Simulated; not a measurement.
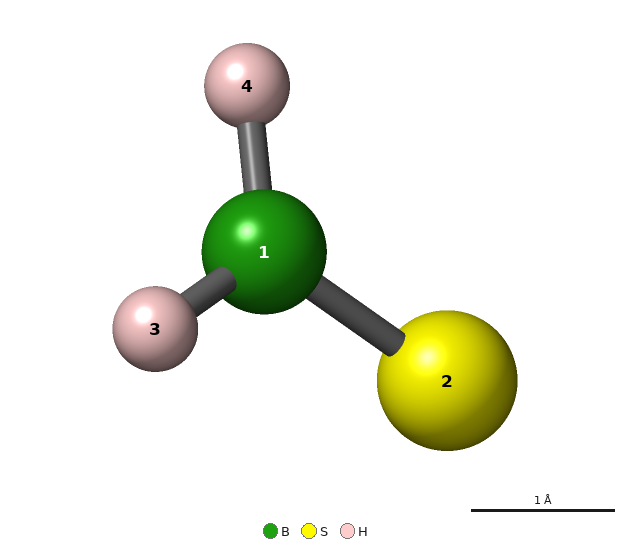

The species is neutral and a spin doublet. The geometry was computed by an optimisation with PBE0-D4/def2-TZVP. No frequency run is at hand to confirm it as a minimum.

Give the bond lengths.

```csv
bond,length (Å)
B1–S2,1.719
B1–H3,1.199
B1–H4,1.199
```

Run time: the PBE0-D4/def2-TZVP run behind this (4 atoms in its input) took 4.9 s (wall time) on 2 threads of Intel Xeon 6975P-C. The host was shared, so the time is rough. The program was a development build.
